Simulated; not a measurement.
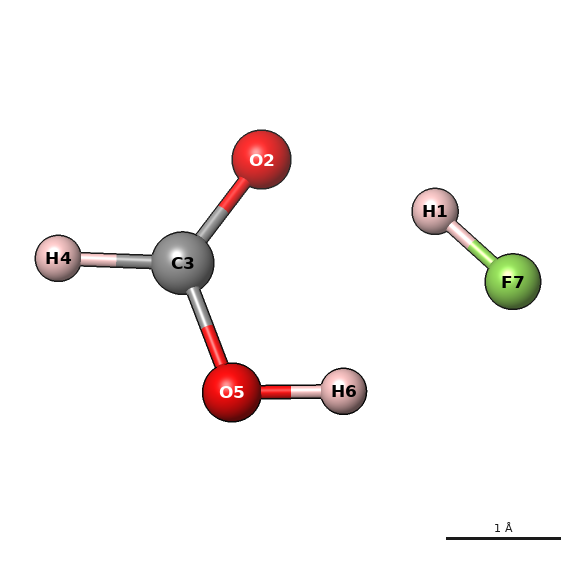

Computed geometry: PBE0-D4/def2-TZVP optimisation.

Find the hydrogen bonds (donors O, N, F, S or Cl) and give their geometry.

| D–H···A | D–H (Å) | H···A (Å) | angle (°) | kind |
| --- | --- | --- | --- | --- |
| F7–H1···O2 | 0.96 | 1.61 | 154 | intermolecular |
| O5–H6···F7 | 0.98 | 1.83 | 145 | intermolecular |

The PBE0-D4/def2-TZVP run behind this (7 atoms in its input) took 23 s (wall time) on 2 threads of Arm Neoverse V1. The host was shared, and the program was a development build.
